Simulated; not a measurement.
**ClF2HOTi: molecular dynamics**

Aim: follow the molecule's vibrations and see whether its bonds hold. The start is relaxed first. Runs: 150 steps of 0.25 fs at constant energy, with velocities drawn for 300 K; 150 steps of 0.5 fs at constant energy, with velocities drawn for 300 K.

All numbers below are computed with an electronic-structure code (RHF/def2-SVP).

### Step 1. The starting structure

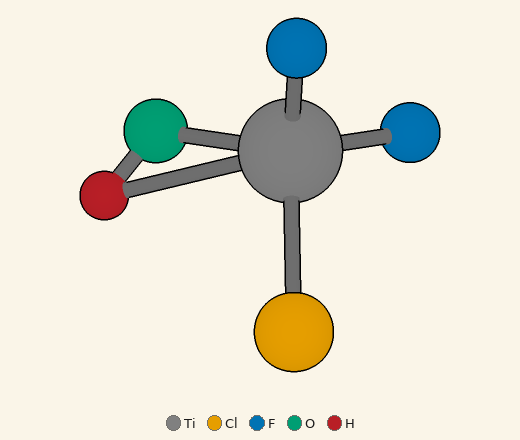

Start, viewed from a free direction; titanium grey, chlorine amber, fluorine blue, oxygen teal, hydrogen red.

Structure file:

```xyz
6

Ti    0.0000    0.0000    0.0000
Cl    0.0000    0.0000    2.3700
F     1.7257    0.0000   -0.6094
F    -0.8619    1.4933   -0.6094
O    -0.9043   -1.5667   -0.6394
H    -1.3590   -2.0324    0.1330
```

### Step 2. Relaxing the start

input.yaml

```yaml
crystal:
  periodic: [false, false, false]
  atoms:
    - { symbol: Ti, position_ang: [0.0, 0.0, 0.0] }
    - { symbol: Cl, position_ang: [0.0, 0.0, 2.37] }
    - { symbol: F, position_ang: [1.7257, 0.0, -0.6094] }
    - { symbol: F, position_ang: [-0.8619, 1.4933, -0.6094] }
    - { symbol: O, position_ang: [-0.9043, -1.5667, -0.6394] }
    - { symbol: H, position_ang: [-1.359, -2.0324, 0.133] }
basis:
  gaussian: { orbitals: def2-SVP }
hamiltonian:
  xc: hf
relax:
  f_tol: 0.02
  max_steps: 40
output:
  orbitals: {}
```

On the command line:

```bash
$ dft run input.yaml --threads 1 --pin off --max-ram 2048MiB --backend cpu --events-out ev --progress --plain --runs-dir out
```

The log of the run, shortened:

```text
Warning: RAYON_NUM_THREADS=1 ignored (pool sized by the plan → 1); use --threads N
[...]
Functional definition: HF
[...]
1042 factors; integrals over basis functions are off by at most 1.7e-4 eV
[...]
mean field -43046.84260975 eV, -1581.9422877106 hartree, gradient 2.7e-5 eV, S^2 0.000000; 0 other end points of the search recorded, 0 dependent functions left out
[...]
reference -43046.84260975 eV, -1581.9422877106 hartree; 33, 33 occupied and 63, 63 virtual orbitals, 1042 factors
relax step   1: F+E_penalty+E_count = -43046.84260975 eV  Δ(F+E_penalty+E_count) = +0.000e0 eV  max|allowed force component| = 4.040e0 eV/Å  Δτ_max = 0.0000 Å  (48 SCF iters, accepted)
[...]
relax step   4: F+E_penalty+E_count = -43048.08313207 eV  Δ(F+E_penalty+E_count) = -2.938e-2 eV  max|allowed force component| = 3.951e-1 eV/Å  Δτ_max = 0.0563 Å  (43 SCF iters, accepted)
[...]
relax step   7: F+E_penalty+E_count = -43048.14097348 eV  Δ(F+E_penalty+E_count) = -2.629e-2 eV  max|allowed force component| = 1.901e-1 eV/Å  Δτ_max = 0.0975 Å  (41 SCF iters, accepted)
[...]
relax step  10: F+E_penalty+E_count = -43048.16642461 eV  Δ(F+E_penalty+E_count) = +1.005e-3 eV  max|allowed force component| = 4.268e-1 eV/Å  Δτ_max = 0.0488 Å  (42 SCF iters, rejected (line search))
[...]
relax step  13: F+E_penalty+E_count = -43048.16879412 eV  Δ(F+E_penalty+E_count) = -9.303e-7 eV  max|allowed force component| = 6.007e-2 eV/Å  Δτ_max = 0.0284 Å  (42 SCF iters, accepted)
[...]
relax step  14: F+E_penalty+E_count = -43048.16886512 eV  Δ(F+E_penalty+E_count) = -7.099e-5 eV  max|allowed force component| = 8.310e-3 eV/Å  Δτ_max = 0.0082 Å  (43 SCF iters, accepted)
1042 factors; integrals over basis functions are off by at most 2.7e-4 eV
mean field -43048.16886512 eV, -1581.9910266961 hartree, gradient 1.5e-5 eV, S^2 0.000000; 1 other end points of the search recorded, 0 dependent functions left out
[...]
reference -43048.16886512 eV, -1581.9910266961 hartree; 33, 33 occupied and 63, 63 virtual orbitals, 1042 factors
Total energy: -43048.16886512 eV, -1581.9910266961 hartree
Atom 0 at    -0.017529    -0.000091     0.120486 Å, force    -0.004968    -0.008310    -0.002616 eV/Å
Atom 1 at     0.170336     0.261466     2.308214 Å, force    -0.000217    -0.000348    -0.000516 eV/Å
Atom 2 at     1.557291    -0.090151    -0.578089 Å, force    -0.000647     0.000040     0.000390 eV/Å
Atom 3 at    -0.825629     1.369793    -0.547744 Å, force     0.000313    -0.000475     0.000343 eV/Å
Atom 4 at    -0.897146    -1.428234    -0.245086 Å, force     0.004558     0.007878     0.001294 eV/Å
Atom 5 at    -1.386823    -2.218583    -0.412981 Å, force     0.000960     0.001214     0.001105 eV/Å
Dipole moment:    -0.348451    -0.562750    -0.176337 e Å
```

It took 49 s on 1 thread of Arm Neoverse V1, shared host; peak memory 0.2 GiB.

Step by step:

| step | energy from step 1 (eV) | largest force component (eV/Å) |
| --- | --- | --- |
| 1 | 0.0000 | 4.0400 |
| 2 | -1.1288 | 1.5628 |
| 3 | -1.2111 | 0.4222 |
| 4 | -1.2405 | 0.3951 |
| 5 | -1.2721 | 0.4072 |
| 6x | -1.2555 | 1.7500 |
| 7 | -1.2984 | 0.1901 |
| 8 | -1.3137 | 0.1480 |
| 9 | -1.3248 | 0.0516 |
| 10x | -1.3238 | 0.4268 |
| 11 | -1.3256 | 0.0215 |
| 12 | -1.3262 | 0.0054 |
| 13 | -1.3262 | 0.0601 |
| 14 | -1.3263 | 0.0083 |

Step 1 is the start. 2 steps were tried and not accepted (marked x).

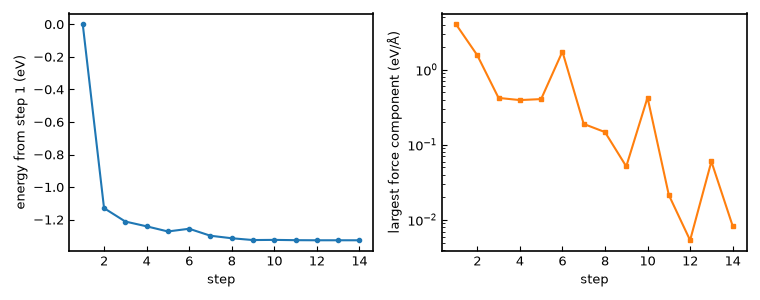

Energy and largest force along the relaxation.

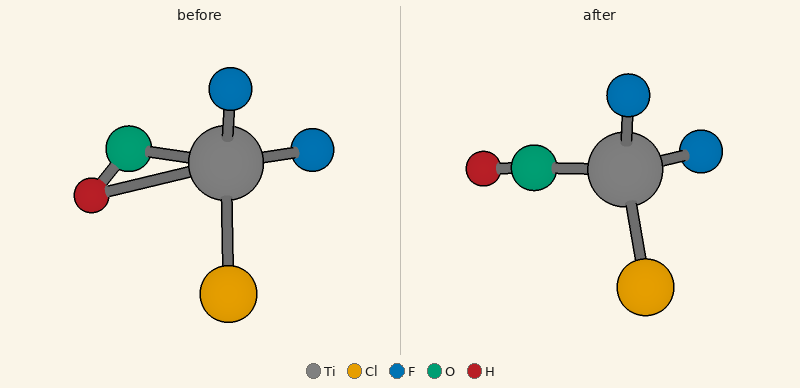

The structure before (left) and after (right), drawn at the same scale.

After: Bond lengths: Ti1–Cl2 2.211 Å, Ti1–F3 1.725 Å, Ti1–F4 1.725 Å, Ti1–O5 1.717 Å, O5–H6 0.945 Å. Angles: Cl2–Ti1–F3 109.2°, Cl2–Ti1–F4 109.2°, Cl2–Ti1–O5 110.6°, F3–Ti1–F4 108.2°, F3–Ti1–O5 109.8°, F4–Ti1–O5 109.8°, Ti1–O5–H6 177.9°.

### Step 3. Run 1

150 steps of 0.25 fs at constant energy, with velocities drawn for 300 K, from the relaxed start.

input.yaml

```yaml
crystal:
  periodic: [false, false, false]
  atoms:
    - { symbol: Ti, position_ang: [-0.017529, -9.1e-05, 0.120486] }
    - { symbol: Cl, position_ang: [0.170336, 0.261466, 2.308214] }
    - { symbol: F, position_ang: [1.557291, -0.090151, -0.578089] }
    - { symbol: F, position_ang: [-0.825629, 1.369793, -0.547744] }
    - { symbol: O, position_ang: [-0.897146, -1.428234, -0.245086] }
    - { symbol: H, position_ang: [-1.386823, -2.218583, -0.412981] }
basis:
  gaussian: { orbitals: def2-SVP }
hamiltonian:
  xc: hf
md:
  timestep: 0.25
  n_steps: 150
  ensemble: nve
  temperature: 300.0
  initial_velocities: maxwell_boltzmann
  seed: 483304
```

On the command line:

```bash
$ dft run input.yaml --threads 1 --pin off --max-ram 2048MiB --backend cpu --events-out ev --progress --plain --runs-dir out
```

The log of the run, shortened:

```text
Warning: RAYON_NUM_THREADS=1 ignored (pool sized by the plan → 1); use --threads N
[...]
[... 1 set-up line as earlier in the session ...]
[...]
1039 factors; integrals over basis functions are off by at most 3.6e-4 eV
[...]
mean field -43048.16885712 eV, -1581.9910264022 hartree, gradient 7.2e-5 eV, S^2 0.000000; 0 other end points of the search recorded, 0 dependent functions left out
[...]
reference -43048.16885712 eV, -1581.9910264022 hartree; 33, 33 occupied and 63, 63 virtual orbitals, 1039 factors
md step     0: t =     0.00 fs  T =   300.0 K  F+E_penalty+E_count = -43048.16885712 eV  E_kin = 0.155112 eV  conserved = -43048.01374512 eV  (40 SCF iters)
[...]
md step    19: t =     4.75 fs  T =   241.2 K  F+E_penalty+E_count = -43048.13840199 eV  E_kin = 0.124714 eV  conserved = -43048.01368797 eV  (42 SCF iters)
[...]
md step    38: t =     9.50 fs  T =   134.6 K  F+E_penalty+E_count = -43048.08308004 eV  E_kin = 0.069577 eV  conserved = -43048.01350266 eV  (43 SCF iters)
[...]
md step    57: t =    14.25 fs  T =   128.6 K  F+E_penalty+E_count = -43048.07996303 eV  E_kin = 0.066487 eV  conserved = -43048.01347605 eV  (43 SCF iters)
[...]
md step    74: t =    18.50 fs  T =   159.8 K  F+E_penalty+E_count = -43048.09614644 eV  E_kin = 0.082618 eV  conserved = -43048.01352859 eV  (43 SCF iters)
md step    75: t =    18.75 fs  T =   169.0 K  F+E_penalty+E_count = -43048.10096803 eV  E_kin = 0.087402 eV  conserved = -43048.01356573 eV  (43 SCF iters)
```

### Step 4. The output, continued: dynamics from the start

The log, continued, shortened:

```text
md step    76: t =    19.00 fs  T =   179.3 K  F+E_penalty+E_count = -43048.10629736 eV  E_kin = 0.092688 eV  conserved = -43048.01360969 eV  (43 SCF iters)
[...]
md step    94: t =    23.50 fs  T =   170.1 K  F+E_penalty+E_count = -43048.10165967 eV  E_kin = 0.087925 eV  conserved = -43048.01373446 eV  (44 SCF iters)
[...]
md step   112: t =    28.00 fs  T =    91.3 K  F+E_penalty+E_count = -43048.06092885 eV  E_kin = 0.047202 eV  conserved = -43048.01372649 eV  (43 SCF iters)
[...]
md step   130: t =    32.50 fs  T =    60.8 K  F+E_penalty+E_count = -43048.04507289 eV  E_kin = 0.031454 eV  conserved = -43048.01361924 eV  (43 SCF iters)
[...]
md step   148: t =    37.00 fs  T =   104.3 K  F+E_penalty+E_count = -43048.06748548 eV  E_kin = 0.053928 eV  conserved = -43048.01355742 eV  (43 SCF iters)
[...]
md step   149: t =    37.25 fs  T =    98.7 K  F+E_penalty+E_count = -43048.06453499 eV  E_kin = 0.051029 eV  conserved = -43048.01350611 eV  (43 SCF iters)
[...]
md step   150: t =    37.50 fs  T =    96.2 K  F+E_penalty+E_count = -43048.06320151 eV  E_kin = 0.049728 eV  conserved = -43048.01347367 eV  (67 SCF iters)
Total energy: -43048.06320151 eV, -1581.9871436304 hartree
Atom 0 at    -0.007793    -0.024569     0.109034 Å, force    -0.009414     0.134710     0.506560 eV/Å
Atom 1 at     0.155831     0.243370     2.291810 Å, force     0.058960    -0.014855     0.100963 eV/Å
Atom 2 at     1.565290     0.018726    -0.583225 Å, force     0.333109    -0.422288    -0.148502 eV/Å
Atom 3 at    -0.760361     1.348464    -0.555245 Å, force    -0.521313     0.573616    -0.277754 eV/Å
Atom 4 at    -0.987810    -1.416070    -0.186057 Å, force     0.805900     1.500175    -0.509739 eV/Å
Atom 5 at    -1.280922    -2.262934     0.009029 Å, force    -0.667242    -1.771358     0.328471 eV/Å
Dipole moment:    -0.239412    -0.627206    -0.046265 e Å
```

Run time: 6.9 min. Hardware: 1 thread of Arm Neoverse V1, shared host; peak memory 0.2 GiB.

### Step 5. Frames and traces

The trajectory, every 8 steps (energies from step 0):

```csv
time (fs),T (K),potential energy change (meV/atom),total energy change (meV/atom)
0.0,300,0.0,0.00
2.0,237,5.4,0.04
4.0,263,3.2,0.00
6.0,181,10.3,0.05
8.0,198,8.8,0.00
10.0,124,15.2,0.04
12.0,168,11.4,0.00
14.0,124,15.2,0.05
16.0,186,9.9,0.00
18.0,148,13.1,0.04
20.0,204,8.3,0.00
22.0,142,13.6,0.05
24.0,162,11.9,0.00
26.0,76,19.3,0.04
28.0,91,18.0,0.00
30.0,24,23.9,0.05
32.0,72,19.7,0.01
34.0,48,21.7,0.04
36.0,125,15.1,0.00
37.5,96,17.6,0.05
```

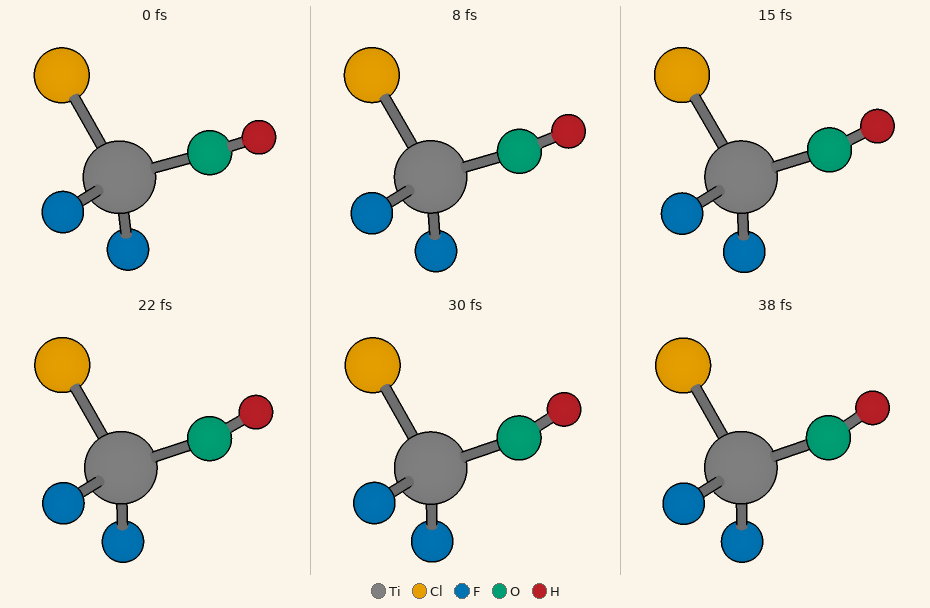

Six frames of the run, seen from a chosen angle. Sticks join atoms within a bonding distance in each frame.

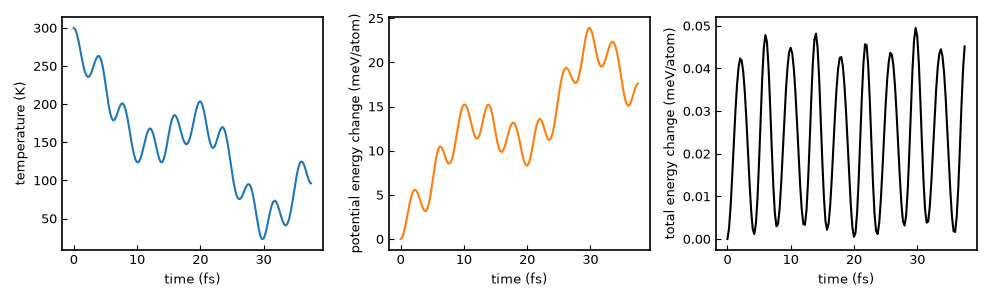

Time series of the run, each on its own scale.

### Step 6. Snapshots as a file

Positions (Å) and forces (eV/Å):

```xyz
6
time_fs=4.8 T=241 dE=0.0305
Ti   -0.015   -0.016    0.122   -0.021    1.138   -0.504
Cl    0.168    0.261    2.309    0.000   -0.052   -0.088
F     1.571   -0.066   -0.585   -0.439   -0.123    0.207
F    -0.824    1.386   -0.558    0.428   -0.838    0.410
O    -0.919   -1.426   -0.237    0.447    0.620    0.079
H    -1.364   -2.239   -0.336   -0.416   -0.744   -0.104
6
time_fs=9.5 T=135 dE=0.0858
Ti   -0.013   -0.027    0.122   -0.016    1.709   -0.704
Cl    0.166    0.260    2.310    0.004   -0.087   -0.140
F     1.581   -0.043   -0.589   -0.650   -0.237    0.306
F    -0.818    1.394   -0.564    0.582   -1.202    0.583
O    -0.940   -1.422   -0.229   -0.604   -1.643   -0.073
H    -1.362   -2.300   -0.261    0.684    1.459    0.028
6
time_fs=14.0 T=124 dE=0.0912
Ti   -0.011   -0.031    0.118   -0.108    1.518   -0.599
Cl    0.164    0.258    2.310    0.009   -0.100   -0.220
F     1.583   -0.024   -0.590   -0.652   -0.308    0.304
F    -0.806    1.389   -0.563    0.497   -1.109    0.533
O    -0.960   -1.426   -0.222    1.030    1.731   -0.036
H    -1.323   -2.269   -0.195   -0.775   -1.732    0.017
6
time_fs=18.8 T=169 dE=0.0679
Ti   -0.010   -0.028    0.112   -0.173    0.721   -0.108
Cl    0.162    0.256    2.308    0.020   -0.084   -0.213
F     1.579   -0.007   -0.588   -0.330   -0.348    0.147
F    -0.788    1.371   -0.557    0.101   -0.438    0.204
O    -0.976   -1.425   -0.215   -0.107   -1.172    0.129
H    -1.326   -2.326   -0.130    0.488    1.321   -0.160
6
time_fs=23.5 T=170 dE=0.0672
Ti   -0.009   -0.022    0.106   -0.121   -0.446    0.599
Cl    0.160    0.253    2.305    0.029   -0.055   -0.199
F     1.570    0.005   -0.585    0.101   -0.357   -0.059
F    -0.769    1.349   -0.549   -0.480    0.579   -0.289
O    -0.988   -1.427   -0.207    0.612    0.597   -0.055
H    -1.302   -2.303   -0.078   -0.141   -0.318    0.003
6
time_fs=28.0 T=91 dE=0.1079
Ti   -0.009   -0.018    0.102    0.021   -1.231    1.152
Cl    0.159    0.250    2.301    0.039   -0.028   -0.127
F     1.563    0.014   -0.582    0.471   -0.363   -0.231
F    -0.756    1.335   -0.543   -0.956    1.408   -0.690
O    -0.993   -1.424   -0.199    0.500    0.351   -0.080
H    -1.293   -2.303   -0.038   -0.075   -0.137   -0.024
6
time_fs=32.8 T=54 dE=0.1275
Ti   -0.008   -0.019    0.103    0.075   -1.007    1.157
Cl    0.157    0.247    2.297    0.050   -0.013   -0.006
F     1.561    0.018   -0.581    0.594   -0.388   -0.282
F    -0.753    1.334   -0.546   -0.990    1.443   -0.706
O    -0.992   -1.418   -0.192   -0.100   -1.230    0.147
H    -1.294   -2.316    0.000    0.370    1.196   -0.311
6
time_fs=37.5 T=96 dE=0.1057
Ti   -0.008   -0.025    0.109   -0.009    0.135    0.507
Cl    0.156    0.243    2.292    0.059   -0.015    0.101
F     1.565    0.019   -0.583    0.333   -0.422   -0.148
F    -0.760    1.349   -0.555   -0.521    0.574   -0.278
O    -0.988   -1.416   -0.186    0.806    1.500   -0.510
H    -1.281   -2.263    0.009   -0.667   -1.771    0.329
```

Reading of run 1. The temperature starts at 300 K and averages 105 K in the second half, where it ranges from 23 to 204 K. The total energy strays from its start by at most 0.05 meV/atom, 0.4 % of the mean kinetic energy, which is good for a step of 0.25 fs. No bond forms or breaks.

### Step 7. Run 2

150 steps of 0.5 fs at constant energy, with velocities drawn for 300 K, starting from the last frame of an earlier run, with new velocities.

input.yaml

```yaml
crystal:
  periodic: [false, false, false]
  atoms:
    - { symbol: Ti, position_ang: [-0.007793, -0.024569, 0.109034] }
    - { symbol: Cl, position_ang: [0.155831, 0.24337, 2.29181] }
    - { symbol: F, position_ang: [1.56529, 0.018726, -0.583225] }
    - { symbol: F, position_ang: [-0.760361, 1.348464, -0.555245] }
    - { symbol: O, position_ang: [-0.98781, -1.41607, -0.186057] }
    - { symbol: H, position_ang: [-1.280922, -2.262934, 0.009029] }
basis:
  gaussian: { orbitals: def2-SVP }
hamiltonian:
  xc: hf
md:
  timestep: 0.5
  n_steps: 150
  ensemble: nve
  temperature: 300.0
  initial_velocities: maxwell_boltzmann
  seed: 292721
```

On the command line:

```bash
$ dft run input.yaml --threads 1 --pin off --max-ram 2048MiB --backend cpu --events-out ev --progress --plain --runs-dir out
```

The log of the run, shortened:

```text
Warning: RAYON_NUM_THREADS=1 ignored (pool sized by the plan → 1); use --threads N
[...]
[... 1 set-up line as earlier in the session ...]
[...]
1040 factors; integrals over basis functions are off by at most 3.5e-4 eV
[...]
mean field -43048.06320190 eV, -1581.9871436444 hartree, gradient 7.4e-5 eV, S^2 0.000000; 0 other end points of the search recorded, 0 dependent functions left out
[...]
reference -43048.06320190 eV, -1581.9871436444 hartree; 33, 33 occupied and 63, 63 virtual orbitals, 1040 factors
md step     0: t =     0.00 fs  T =   300.0 K  F+E_penalty+E_count = -43048.06320190 eV  E_kin = 0.155112 eV  conserved = -43047.90808990 eV  (40 SCF iters)
[...]
md step    19: t =     9.50 fs  T =   168.9 K  F+E_penalty+E_count = -43047.99540104 eV  E_kin = 0.087306 eV  conserved = -43047.90809536 eV  (43 SCF iters)
[...]
md step    38: t =    19.00 fs  T =   202.7 K  F+E_penalty+E_count = -43048.01373307 eV  E_kin = 0.104820 eV  conserved = -43047.90891354 eV  (43 SCF iters)
[...]
md step    57: t =    28.50 fs  T =   248.4 K  F+E_penalty+E_count = -43048.03590212 eV  E_kin = 0.128458 eV  conserved = -43047.90744404 eV  (44 SCF iters)
[...]
md step    74: t =    37.00 fs  T =   379.2 K  F+E_penalty+E_count = -43048.10357311 eV  E_kin = 0.196042 eV  conserved = -43047.90753082 eV  (42 SCF iters)
md step    75: t =    37.50 fs  T =   408.5 K  F+E_penalty+E_count = -43048.11918204 eV  E_kin = 0.211224 eV  conserved = -43047.90795763 eV  (43 SCF iters)
```

### Step 8. The log goes on: dynamics from the last frame of an earlier run

The log, continued, shortened:

```text
md step    76: t =    38.00 fs  T =   446.6 K  F+E_penalty+E_count = -43048.13949254 eV  E_kin = 0.230904 eV  conserved = -43047.90858812 eV  (42 SCF iters)
[...]
md step    94: t =    47.00 fs  T =   412.2 K  F+E_penalty+E_count = -43048.12229169 eV  E_kin = 0.213117 eV  conserved = -43047.90917447 eV  (42 SCF iters)
[...]
md step   112: t =    56.00 fs  T =   259.2 K  F+E_penalty+E_count = -43048.04152434 eV  E_kin = 0.134041 eV  conserved = -43047.90748301 eV  (44 SCF iters)
[...]
md step   130: t =    65.00 fs  T =    84.0 K  F+E_penalty+E_count = -43047.95121218 eV  E_kin = 0.043450 eV  conserved = -43047.90776197 eV  (43 SCF iters)
[...]
md step   148: t =    74.00 fs  T =   176.5 K  F+E_penalty+E_count = -43048.00046809 eV  E_kin = 0.091264 eV  conserved = -43047.90920404 eV  (44 SCF iters)
[...]
md step   149: t =    74.50 fs  T =   184.5 K  F+E_penalty+E_count = -43048.00449216 eV  E_kin = 0.095391 eV  conserved = -43047.90910086 eV  (43 SCF iters)
[...]
md step   150: t =    75.00 fs  T =   167.8 K  F+E_penalty+E_count = -43047.99534606 eV  E_kin = 0.086773 eV  conserved = -43047.90857314 eV  (67 SCF iters)
Total energy: -43047.99534606 eV, -1581.9846499885 hartree
Atom 0 at    -0.026224     0.032151     0.132258 Å, force     0.446575    -0.407753    -0.302608 eV/Å
Atom 1 at     0.186598     0.285718     2.317523 Å, force    -0.100147    -0.024887     0.012969 eV/Å
Atom 2 at     1.536480    -0.223123    -0.551359 Å, force     0.062689     0.549942     0.057514 eV/Å
Atom 3 at    -0.904139     1.377601    -0.531859 Å, force     0.212646    -0.297630     0.048859 eV/Å
Atom 4 at    -0.773124    -1.467171    -0.331332 Å, force    -1.756679     0.199300    -0.373703 eV/Å
Atom 5 at    -1.642371    -1.625534    -0.733652 Å, force     1.134917    -0.018973     0.556970 eV/Å
Dipole moment:    -0.495219    -0.177078    -0.242750 e Å
```

Run time: 6.9 min. Hardware: 1 thread of Arm Neoverse V1, shared host; peak memory 0.2 GiB.

(Part 1 of 2 ends here.)
